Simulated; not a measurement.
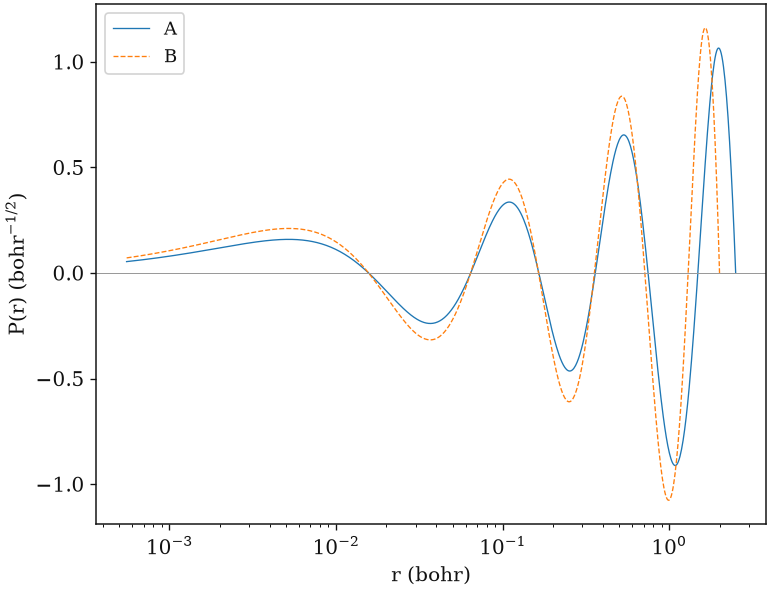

The protactinium ion Pa⁺ in [Rn] 5f2 7s2 (high spin) was computed in two surroundings: the hard spherical wall at 2 bohr; the hard spherical wall at 2.5 bohr. Computed with the in-house radial solver: scalar-relativistic Kohn-Sham, LDA (Slater exchange, VWN5 correlation), spin-polarised, spherical densities, point nucleus.

The plot shows P(r) = r R(r) of the 7s down orbital in both runs (large components where relativistic).

**Assign A and B.**

A is the hard spherical wall at 2.5 bohr (⟨r⟩ = 1.54 bohr, eigenvalue 98.3 eV); B is the hard spherical wall at 2 bohr (⟨r⟩ = 1.22 bohr, eigenvalue 232.1 eV). The tighter surroundings squeeze the orbital.

Timing: of two timed runs behind this, the shorter needed 0.33 s of wall time and the longer 0.34 s, on one thread (processor not recorded).
